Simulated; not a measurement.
# Phonons of ZnGeMo in the AlB2 type

Question: is the lattice of ZnGeMo in the AlB2 type stable, and if so, what are its coupling constant and resistivity?

Main program and level: unnamed code; DFT PBE, scalar-relativistic, plane waves, PAW; PAW set soft_1.

The structure was built from a prototype and need not be the compound's stable phase.

## (1) The structure

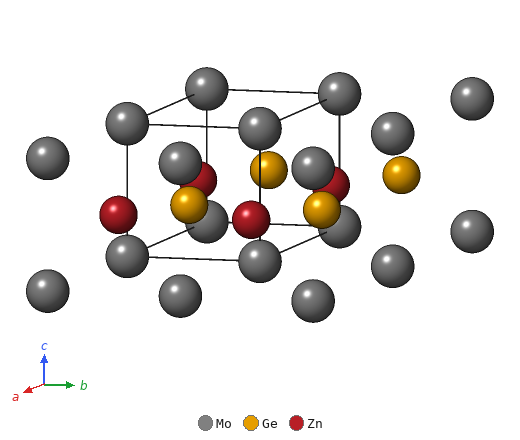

Start, viewed from a free direction; molybdenum grey, germanium orange, zinc red. 2×2×1 cells are drawn. Some periodic images of atoms are drawn too.

## (2) Relaxing cell and atoms

The structure is brought to rest under this functional.

Input file input.yaml:

```yaml
crystal:
  lattice:
    - [3.88582, 0.0, 0.0]
    - [-1.94291, 3.36521, 0.0]
    - [0.0, 0.0, 4.08011]
  atoms:
    - { symbol: Mo, position: [0.0, 0.0, 0.0] }
    - { symbol: Ge, position: [0.33333333, 0.66666667, 0.5] }
    - { symbol: Zn, position: [0.66666667, 0.33333333, 0.5] }
kpoints:
  mp_grid: { grid: [9, 9, 8] }
hamiltonian:
  xc: pbe
  pseudopotentials: { kind: paw, paw: { folder: soft_1 } }
scf:
  occupations: { method: gaussian, width: 0.1 }
output:
  forces: true
  stress: true
  eigenvalues: true
relax:
  adjacent_minimum: "off"
  f_tol: 0.005
  max_steps: 80
  cell: { stress_tol: 0.05 }
```

Started as:

```sh
$ dft run input.yaml --threads 4 --pin off --max-ram 12288MiB --backend cpu --events-out ev --progress --plain --runs-dir out
```

Numbers of over 12 decimals in the logs are rounded to 6 here.

Log:

```text
Engine: dft, aarch64-unknown-linux-gnu
Pseudopotentials: kind: paw
Pseudopotential: Mo, paw, valence charge 14, recommended cutoff 420 eV (normal), soft_1/Mo.paw
Pseudopotential: Ge, paw, valence charge 14, recommended cutoff 420 eV (normal), soft_1/Ge.paw
Pseudopotential: Zn, paw, valence charge 12, recommended cutoff 420 eV (normal), soft_1/Zn.paw
Functional definition: PBE
  parameter kappa = 0.804
  parameter beta = 0.066725
  exchange = pbe_x(kappa = kappa, mu = beta*pi^2/3)
  correlation = pbe_c(beta = beta)
Crystal: 3 atoms, lattice volume = 53.354 Å³
Basis set: ecut = 420 eV, 1057 PW (Γ), exchange–correlation on 54×54×60 points (8 copies of the dense FFT grid, shifted against one another)
Bands: 24, of which v1, the nominal top of the filled ones, is band 20 counted from 1 (19 counted from 0)
Symmetry: 12 space group operations
Space group: P-6m2 (ITA 187), of the structure as read, at distance tolerance 3.8e-5 Å
k-points: 60 of 648 (time reversal used)
Non-local potential: Mo, projectors of the file, l = 0: 3, l = 1: 2, l = 2: 2, l = 3: 1
Non-local potential: Ge, projectors of the file, l = 0: 2, l = 1: 2, l = 2: 3, l = 3: 1
Non-local potential: Zn, projectors of the file, l = 0: 2, l = 1: 2, l = 2: 3, l = 3: 1
PAW form: soft (Blöchl's): semilocal exchange-correlation on the pseudo side does not see the compensation charge
PAW one-centre angular grid: Mo, 590 points (default); XC on 64 Gauss nodes
PAW one-centre angular grid: Ge, 590 points (default); XC on 64 Gauss nodes
PAW one-centre angular grid: Zn, 590 points (default); XC on 64 Gauss nodes
Initial density: superposition of atomic densities (chi_scale 0.1, normalization cell, long waves kept (reshape's long-wave potential 0.00 eV rms))
Initial wavefunctions: pseudopotential atomic-orbital guess
Functional: x = pbe(κ = 0.804, μ = 0.219515), c = pbe(β = 0.066725)
SCF iter   1: F=—  HF=-12569.447776 eV  |F-HF|=—  |Δ(HF+E_count)|=         —  Δρ=9.91e-2  dr2=1.13e1  ethr=3.10e-3  ⟨swp⟩=5.2  Hψ=6422  notcnv=0
preconditioner: auto → Kerker (q_TF=auto, 2.600 Å⁻¹)  [metal: Δε(μ)=0.012 eV  Ē_g=14.451 eV  σ=0.100 eV  W_gap=0.07  n_scr=20 (ndim 8)  ℏωp=28.8 eV  f_vac=0.000  D(μ)=3.07/eV (n_scr^D=22)]
SCF iter   2: F=—  HF=-12567.452918 eV  |F-HF|=—  |Δ(HF+E_count)|=    1.99e0  Δρ=2.53e-2  dr2=4.33e-1  ethr=3.10e-3  ⟨swp⟩=2.9  Hψ=3453  notcnv=0  defer=1
SCF iter   3: F=—  HF=-12567.401683 eV  |F-HF|=—  |Δ(HF+E_count)|=   5.12e-2  Δρ=1.22e-2  dr2=3.86e-2  ethr=1.08e-3  ⟨swp⟩=2.0  Hψ=2746  notcnv=0
SCF iter   4: F=—  HF=-12567.410374 eV  |F-HF|=—  |Δ(HF+E_count)|=   8.69e-3  Δρ=7.91e-3  dr2=2.00e-2  ethr=9.66e-5  ⟨swp⟩=2.0  Hψ=2297  notcnv=0
SCF iter   5: F=—  HF=-12567.407215 eV  |F-HF|=—  |Δ(HF+E_count)|=   3.16e-3  Δρ=1.78e-3  dr2=1.35e-3  ethr=5.00e-5  ⟨swp⟩=2.0  Hψ=2410  notcnv=0
SCF iter   6: F=—  HF=-12567.407057 eV  |F-HF|=—  |Δ(HF+E_count)|=   1.59e-4  Δρ=6.92e-4  dr2=1.81e-4  ethr=3.37e-6  ⟨swp⟩=2.0  Hψ=2364  notcnv=0
SCF iter   7: F=—  HF=-12567.407167 eV  |F-HF|=—  |Δ(HF+E_count)|=   1.10e-4  Δρ=3.69e-4  dr2=3.88e-5  ethr=4.53e-7  ⟨swp⟩=2.0  Hψ=2652  notcnv=0
SCF iter   8: F=—  HF=-12567.407158 eV  |F-HF|=—  |Δ(HF+E_count)|=   8.36e-6  Δρ=1.10e-4  dr2=1.22e-5  ethr=9.69e-8  ⟨swp⟩=2.0  Hψ=2072  notcnv=0
SCF iter   9: F=—  HF=-12567.407156 eV  |F-HF|=—  |Δ(HF+E_count)|=   1.85e-6  Δρ=2.07e-5  dr2=1.28e-7  ethr=3.04e-8  ⟨swp⟩=2.3  Hψ=1960  notcnv=0
SCF iter  10: F=-12567.407156 eV  HF=-12567.407156 eV  |F-HF|=2.80e-9  |Δ(HF+E_count)|=   5.29e-8  Δρ=5.59e-6  dr2=1.24e-8  ethr=2.50e-10  ⟨swp⟩=4.5  Hψ=4897  notcnv=0
SCF 1 converged in 10 iterations: F = -12567.407156 eV  dr2 = 1.24e-8
  greatest PAW one-centre occupation: 0.998 electrons in one spin orbital (limit 2), on the Mo atom at site 0 (counted from 0), in its partial waves of l = 0
relax step   1: F+E_penalty+E_count = -12567.40715645 eV  Δ(F+E_penalty+E_count) = +0.000e0 eV  max|allowed force component| = 1.295e-16 eV/Å  Δτ_max = 0.0000 Å  P = -6.246 GPa  Ω = 53.354 Å³  (10 SCF iters, dr2 threshold 1.00e-7 eV, accepted)
Crystal: 3 atoms, lattice volume = 51.184 Å³
Basis set: ecut = 420 eV, 1033 PW (Γ), exchange–correlation on 54×54×60 points (8 copies of the dense FFT grid, shifted against one another)
Initial density: handed on by an earlier stage of this run
Initial wavefunctions: those handed on with the density
iter 1 solved again at ethr=3.73e-5 eV; its pass at ethr=3.10e-3 eV (dr2=1.49e-2 eV) is discarded
SCF iter   1: F=—  HF=-12567.783914 eV  |F-HF|=—  |Δ(HF+E_count)|=         —  Δρ=7.00e-3  dr2=1.39e-2  ethr=3.73e-5  ⟨swp⟩=1.9  Hψ=8277  notcnv=0
preconditioner: auto → Kerker (q_TF=auto, 2.618 Å⁻¹)  [metal: Δε(μ)=0.015 eV  Ē_g=13.587 eV  σ=0.100 eV  W_gap=0.08  n_scr=20 (ndim 8)  ℏωp=29.4 eV  f_vac=0.000  D(μ)=4.07/eV (n_scr^D=58)]
SCF iter   2: F=—  HF=-12567.781583 eV  |F-HF|=—  |Δ(HF+E_count)|=   2.33e-3  Δρ=2.70e-3  dr2=1.93e-3  ethr=3.48e-5  ⟨swp⟩=1.1  Hψ=1446  notcnv=0
SCF iter   3: F=—  HF=-12567.781580 eV  |F-HF|=—  |Δ(HF+E_count)|=   3.48e-6  Δρ=1.09e-3  dr2=4.52e-4  ethr=4.82e-6  ⟨swp⟩=2.0  Hψ=1846  notcnv=0
SCF iter   4: F=—  HF=-12567.781582 eV  |F-HF|=—  |Δ(HF+E_count)|=   1.96e-6  Δρ=7.58e-4  dr2=1.36e-4  ethr=1.13e-6  ⟨swp⟩=2.0  Hψ=2012  notcnv=0
SCF iter   5: F=—  HF=-12567.781548 eV  |F-HF|=—  |Δ(HF+E_count)|=   3.34e-5  Δρ=1.70e-4  dr2=6.43e-6  ethr=3.40e-7  ⟨swp⟩=2.0  Hψ=1937  notcnv=0
SCF iter   6: F=—  HF=-12567.781549 eV  |F-HF|=—  |Δ(HF+E_count)|=   2.81e-7  Δρ=3.36e-5  dr2=7.62e-7  ethr=1.61e-8  ⟨swp⟩=2.0  Hψ=2368  notcnv=0
SCF iter   7: F=-12567.781549 eV  HF=-12567.781549 eV  |F-HF|=6.60e-8  |Δ(HF+E_count)|=   8.11e-8  Δρ=1.61e-5  dr2=9.17e-8  ethr=7.50e-10  ⟨swp⟩=5.7  Hψ=6484  notcnv=0
SCF 2 converged in 7 iterations: F = -12567.781549 eV  dr2 = 9.17e-8
relax step   2: F+E_penalty+E_count = -12567.78154853 eV  Δ(F+E_penalty+E_count) = -3.744e-1 eV  max|allowed force component| = 2.806e-16 eV/Å  Δτ_max = 0.0000 Å  P = -4.532 GPa  Ω = 51.184 Å³  energy of the carried Pulay correction = +7.777e-4 eV  (7 SCF iters, dr2 threshold 3.00e-7 eV, accepted)
Crystal: 3 atoms, lattice volume = 49.588 Å³
Basis set: ecut = 420 eV, 961 PW (Γ), exchange–correlation on 54×54×60 points (8 copies of the dense FFT grid, shifted against one another)
iter 1 solved again at ethr=1.08e-4 eV; its pass at ethr=3.10e-3 eV (dr2=4.32e-2 eV) is discarded
SCF iter   1: F=—  HF=-12568.161075 eV  |F-HF|=—  |Δ(HF+E_count)|=         —  Δρ=1.01e-2  dr2=4.30e-2  ethr=1.08e-4  ⟨swp⟩=1.0  Hψ=9136  notcnv=0
[...]
relax step   4: F+E_penalty+E_count = -12568.49042229 eV  Δ(F+E_penalty+E_count) = -3.371e-1 eV  max|allowed force component| = 3.978e-16 eV/Å  Δτ_max = 0.0000 Å  P = -2.362 GPa  Ω = 47.795 Å³  energy of the carried Pulay correction = +2.063e-3 eV  (8 SCF iters, dr2 threshold 3.00e-7 eV, accepted)
relax step   5: F+E_penalty+E_count = -12568.75028876 eV  Δ(F+E_penalty+E_count) = -2.599e-1 eV  max|allowed force component| = 1.172e-16 eV/Å  Δτ_max = 0.0000 Å  P = -0.580 GPa  Ω = 46.250 Å³  energy of the carried Pulay correction = +2.678e-3 eV  (8 SCF iters, dr2 threshold 3.00e-7 eV, accepted)
relax step   6: F+E_penalty+E_count = -12568.97121585 eV  Δ(F+E_penalty+E_count) = -2.209e-1 eV  max|allowed force component| = 8.327e-17 eV/Å  Δτ_max = 0.0000 Å  P = +0.280 GPa  Ω = 45.188 Å³  energy of the carried Pulay correction = +3.116e-3 eV  (6 SCF iters, dr2 threshold 3.00e-7 eV, accepted)
relax step   7: F+E_penalty+E_count = -12569.17327724 eV  Δ(F+E_penalty+E_count) = -2.021e-1 eV  max|allowed force component| = 2.930e-17 eV/Å  Δτ_max = 0.0000 Å  P = +2.269 GPa  Ω = 44.258 Å³  energy of the carried Pulay correction = +3.507e-3 eV  (7 SCF iters, dr2 threshold 3.00e-7 eV, accepted)
relax step   8: F+E_penalty+E_count = -12569.35815681 eV  Δ(F+E_penalty+E_count) = -1.849e-1 eV  max|allowed force component| = 1.850e-17 eV/Å  Δτ_max = 0.0000 Å  P = +5.892 GPa  Ω = 43.327 Å³  energy of the carried Pulay correction = +3.907e-3 eV  (6 SCF iters, dr2 threshold 3.00e-7 eV, accepted)
relax step   9: F+E_penalty+E_count = -12569.33153188 eV  Δ(F+E_penalty+E_count) = +2.662e-2 eV  max|allowed force component| = 2.930e-17 eV/Å  Δτ_max = 0.0000 Å  P = -7.277 GPa  Ω = 47.507 Å³  energy of the carried Pulay correction = +2.215e-3 eV  (6 SCF iters, dr2 threshold 3.00e-7 eV, rejected (line search))
relax step  10: F+E_penalty+E_count = -12569.39449894 eV  Δ(F+E_penalty+E_count) = -3.634e-2 eV  max|allowed force component| = 1.542e-17 eV/Å  Δτ_max = 0.0000 Å  P = +0.154 GPa  Ω = 44.945 Å³  energy of the carried Pulay correction = +3.236e-3 eV  (9 SCF iters, accepted)
relax step  11: F+E_penalty+E_count = -12569.39478654 eV  Δ(F+E_penalty+E_count) = -2.876e-4 eV  max|allowed force component| = 4.472e-17 eV/Å  Δτ_max = 0.0000 Å  P = -0.058 GPa  Ω = 44.981 Å³  energy of the carried Pulay correction = +3.221e-3 eV  (6 SCF iters, dr2 threshold 3.00e-7 eV, accepted)
relax step  12: F+E_penalty+E_count = -12569.39480070 eV  Δ(F+E_penalty+E_count) = -1.416e-5 eV  max|allowed force component| = 4.780e-17 eV/Å  Δτ_max = 0.0000 Å  P = +0.000 GPa  Ω = 44.967 Å³  energy of the carried Pulay correction = +3.227e-3 eV  (6 SCF iters, dr2 threshold 4.83e-8 eV, accepted)
relax step  13: F+E_penalty+E_count = -12569.40411467 eV  Δ(F+E_penalty+E_count) = -9.314e-3 eV  max|allowed force component| = 5.089e-17 eV/Å  Δτ_max = 0.0000 Å  P = +0.396 GPa  Ω = 44.967 Å³  stress off target by 6.19e-1 GPa  SCF on the basis re-selected at this cell (its energy is not comparable with the rows above)  (7 SCF iters)
relax step  14: F+E_penalty+E_count = -12569.40446025 eV  Δ(F+E_penalty+E_count) = -3.456e-4 eV  max|allowed force component| = 2.467e-17 eV/Å  Δτ_max = 0.0000 Å  P = +0.042 GPa  Ω = 45.100 Å³  energy of the carried Pulay correction = -7.000e-5 eV  (6 SCF iters, dr2 threshold 3.00e-7 eV, accepted)
relax step  15: F+E_penalty+E_count = -12569.40445628 eV  Δ(F+E_penalty+E_count) = +3.967e-6 eV  max|allowed force component| = 2.621e-17 eV/Å  Δτ_max = 0.0000 Å  P = +0.001 GPa  Ω = 45.115 Å³  energy of the carried Pulay correction = -7.806e-5 eV  (6 SCF iters, dr2 threshold 9.70e-9 eV, accepted)
iter 1 solved again at ethr=2.57e-7 eV; its pass at ethr=3.10e-3 eV (dr2=1.03e-4 eV) is discarded
SCF iter   1: F=—  HF=-12569.404501 eV  |F-HF|=—  |Δ(HF+E_count)|=         —  Δρ=1.07e-4  dr2=1.21e-7  ethr=2.57e-7  ⟨swp⟩=2.8  Hψ=9927  notcnv=0
SCF iter   2: F=—  HF=-12569.404535 eV  |F-HF|=—  |Δ(HF+E_count)|=   3.44e-5  Δρ=5.41e-5  dr2=4.84e-8  ethr=3.03e-10  ⟨swp⟩=2.1  Hψ=2329  notcnv=0
SCF iter   3: F=—  HF=-12569.404539 eV  |F-HF|=—  |Δ(HF+E_count)|=   3.25e-6  Δρ=1.12e-5  dr2=2.93e-8  ethr=1.21e-10  ⟨swp⟩=2.0  Hψ=2052  notcnv=0
SCF iter   4: F=—  HF=-12569.404539 eV  |F-HF|=—  |Δ(HF+E_count)|=   1.70e-8  Δρ=1.36e-6  dr2=9.63e-11  ethr=7.34e-11  ⟨swp⟩=2.0  Hψ=1988  notcnv=0
iter 5 did not close the SCF: its close was put off for the readings that it lacked (scf_convergence_deferred on its scf_iter line)
SCF iter   5: F=-12569.404539 eV  HF=-12569.404539 eV  |F-HF|=2.91e-11  |Δ(HF+E_count)|=   1.98e-9  Δρ=1.98e-7  dr2=9.01e-12  ethr=1.00e-12  ⟨swp⟩=2.0  Hψ=1647  notcnv=0
SCF iter   6: F=-12569.404539 eV  HF=-12569.404539 eV  |F-HF|=0.00e0  |Δ(HF+E_count)|=  2.91e-11  Δρ=4.40e-8  dr2=3.63e-13  ethr=1.00e-12  ⟨swp⟩=4.3  Hψ=6270  notcnv=0
SCF 16 converged in 6 iterations: F = -12569.404539 eV  dr2 = 3.63e-13
relax step  16: F+E_penalty+E_count = -12569.40453875 eV  Δ(F+E_penalty+E_count) = -8.247e-5 eV  max|allowed force component| = 3.007e-17 eV/Å  Δτ_max = 0.0000 Å  P = +0.000 GPa  Ω = 45.115 Å³  stress off target by 4.79e-4 GPa  SCF on the basis re-selected at this cell (its energy is not comparable with the rows above)  (6 SCF iters)
basis re-selected at this cell: Δ(F+E_penalty+E_count) = -8.247e-5 eV, ΔP = -0.000 GPa vs the last step (what re-selecting the basis moved, of the pressure what is left beyond the Pulay correction that the steps carried, after the strain that the cell walked since its last selection, with what the two solves' SCF thresholds leave and, on support functions, any second-order correction that the steps lacked; it is no m [...]
SCF converged after 6 iterations
Free energy (F): -12569.404539 eV
Harris-Foulkes:  -12569.404539 eV  (|F-HF|=0.00e0)
Internal energy: -12569.397597 eV  (E = F + TS)
E sigma→0 (E₀):  -12569.401068 eV
Entropy (-TS):   -0.006942 eV (-2.314 meV/atom)
Fermi energy:    16.054962 eV
--- Per-component energies (eV) ---
  E_band       = -67.113331
  E_kinetic    = 664.225253
  E_local      = -4233.475654  (includes V_loc(G=0)·N_el)
  E_nonlocal   = 1185.595052
  E_hartree    = 1762.132497
  E_xc         = -326.968238
  E_vxc        = -336.930426  (∫ρ·V_xc dr)
  E_paw        = -7122.762383  (= ΣΔE_a)
  E_vpaw       = -870.792365  (= ΣTr[D̂ρ^β])
  E_aug_tail   = -0.000184  (compensation charges beyond the density's cutoff)
  E_ewald      = -4498.143939
  E_smearing   = -0.006942  (= −TS)
  E_closure    = -0.000000  (closes the sum)
  Σ components = -12569.404539   (vs F -12569.404539, Δ=0.00e0)
--- Forces (eV/Å), atoms counted from 1 ---
  atom   1  Mo    -0.00000000    -0.00000000    -0.00000000
  atom   2  Ge     0.00000000    -0.00000000    -0.00000000
  atom   3  Zn    -0.00000000    -0.00000000     0.00000000
  max |Σ_I F_I| component: 7.86e-17 eV/Å
--- Stress (GPa, compression-positive) ---
        0.000284      -0.000000      -0.000000
       -0.000000       0.000284      -0.000000
       -0.000000      -0.000000       0.000479
  P = ⅓ Tr σ = 0.0003 GPa (0.003 kbar)
--- Band table (eV; the first three rows and the last of 60) ---
  k-point 0: bands = [... 16 lower, 11.6374, 12.4853, 13.7944, 17.3708, 17.3708, 17.8656, 17.8656, 20.3082]
  k-point 1: bands = [... 16 lower, 11.9764, 13.1152, 14.0538, 15.9354, 15.9354, 19.2048, 19.2048, 20.3035]
  k-point 2: bands = [... 16 lower, 12.9009, 14.1865, 14.4938, 14.4938, 14.7231, 17.8697, 19.4159, 19.4159]
  k-point 59: bands = [... 16 lower, 11.4932, 13.9254, 14.2296, 15.7980, 16.3782, 17.2691, 17.3147, 18.1482]
--- Relaxed structure (14 steps of the walk, 13 accepted, 2 SCFs on fresh bases) ---
  F+E_penalty+E_count = -12569.40453875 eV   max|allowed force component| = 3.007e-17 eV/Å   (the final SCF, on the basis selected at the relaxed cell)
  cell:  # Å, volume = 45.1149 Å³
    - [4.419533, 0, 0.0]
    - [-2.209767, 3.827428, 0.0]
    - [0.0, 0.0, 2.667085]
  atoms:
    - { symbol: Mo, position: [0, 0, 0.0] }
    - { symbol: Ge, position: [0.333333, 0.666667, 0.500000] }
    - { symbol: Zn, position: [0.666667, 0.333333, 0.500000] }
```

It took 59 s on 4 threads of Arm Neoverse V1, shared host; peak memory 0.41 GiB.

The steps of the relaxation:

```
step  energy less that of the first step (eV)  largest force component (eV/Å)  pressure (GPa)  volume (Å³)
   1                                   0.0000                          0.0000           -6.25        53.35
   2                                  -0.3744                          0.0000           -4.53        51.18
   3                                  -0.7462                          0.0000           -3.94        49.59
   4                                  -1.0833                          0.0000           -2.36        47.80
   5                                  -1.3431                          0.0000           -0.58        46.25
   6                                  -1.5641                          0.0000            0.28        45.19
   7                                  -1.7661                          0.0000            2.27        44.26
   8                                  -1.9510                          0.0000            5.89        43.33
   9                                  -1.9244                          0.0000           -7.28        47.51
  10                                  -1.9873                          0.0000            0.15        44.95
  11                                  -1.9876                          0.0000           -0.06        44.98
  12                                  -1.9876                          0.0000            0.00        44.97
 13*                                  -1.9970                          0.0000            0.40        44.97
  14                                  -1.9973                          0.0000            0.04        45.10
  15                                  -1.9973                          0.0000            0.00        45.11
 16*                                  -1.9974                          0.0000            0.00        45.11
```

Relaxation steps marked * repeat the geometry before them on a plane-wave basis chosen anew for their cell, so energy and pressure can jump there. Relaxation step 9 was tried and not accepted.

The run keeps the 12 symmetry operations that it works with, so distortions that break them were not tested.

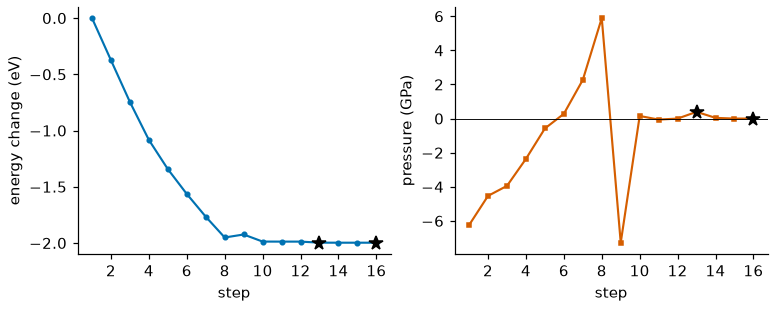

Energy and pressure along the relaxation. Stars mark steps on a basis chosen anew.

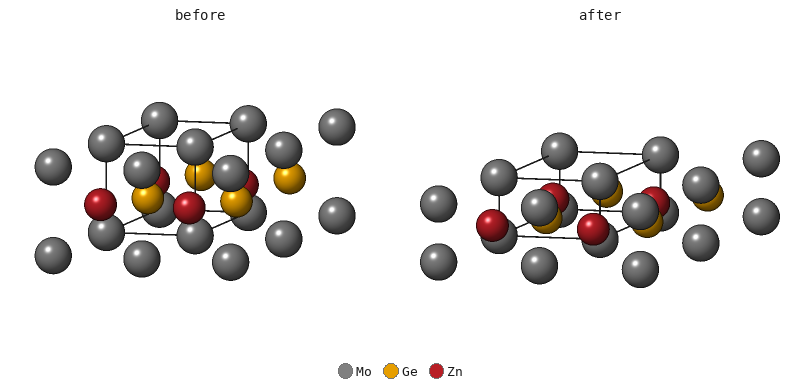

Before and after, at one scale.

```
     cell as run  before  after   change
           a (Å)   3.886  4.420  +13.7 %
           b (Å)   3.886  4.420  +13.7 %
           c (Å)   4.080  2.667  -34.6 %
volume (Å³/atom)   17.78  15.04  -15.4 %
```

Final coordinates:

```xyz
3
Lattice="4.4195 0.0000 0.0000 -2.2098 3.8274 0.0000 0.0000 0.0000 2.6671" Properties=species:S:1:pos:R:3 pbc="T T T"
Mo    0.0000    0.0000    0.0000
Ge    0.0000    2.5516    1.3335
Zn    2.2098    1.2758    1.3335
```

This step gave:

```
pressure          : 3.49e-4 GPa
volume per atom   : 15.04 Å³/atom
metallic on mesh  : yes
gap on the k-mesh : 0 eV
```

The largest force is now zero by symmetry and the largest stress component 4.8e-4 GPa.

(Continued in part 2 of 3.)

[Logs are printed without paths, hosts, clocks, repeated set-up lines and the standing remarks that a program may print on its own settings, such as how far it seeks lower states.]

[Hosts, paths, dates, database ids (printed as entryN), source tags and the programs' standing remarks are cut or masked in the printed files.]
